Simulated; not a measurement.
# The band structure of puckered SnSe bilayer in an electric field

Puckered SnSe bilayer; a = 4.392 Å and b = 4.241 Å in the plane. A PBE calculation by the program (a plane-wave cutoff of 420 eV and 10 × 10 × 1 k-points). The field stands at right angles to the layer. Each panel has its zero at its own valence-band top.

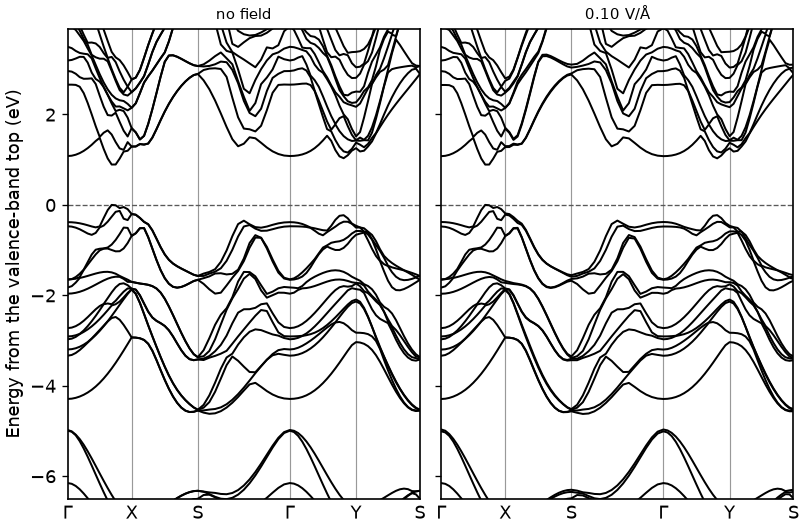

| field | gap on the path (eV) | smallest vertical gap (eV) | valence top | conduction bottom |
| --- | --- | --- | --- | --- |
| no field | 0.89 | 0.89 | between X and Γ (about 31 % of the way from X) | between X and Γ (about 31 % of the way from X) |
| 0.10 V/Å | 0.89 | 0.89 | between X and Γ (about 31 % of the way from X) | between X and Γ (about 31 % of the way from X) |

The gap on this path changes by less than 0.01 eV. Spin–orbit coupling is left out.

Run times and hardware (PBE-D3(BJ), SnSe, 8 atoms, k-mesh 10×10×1, cutoff 420 eV), all on 4 threads of Intel Xeon 6975P-C (Granite Rapids), shared host:

| run | wall time |
| --- | --- |
| SCF, bands and DOS | 46 s |
| SCF and bands (altered settings) | 43 s |
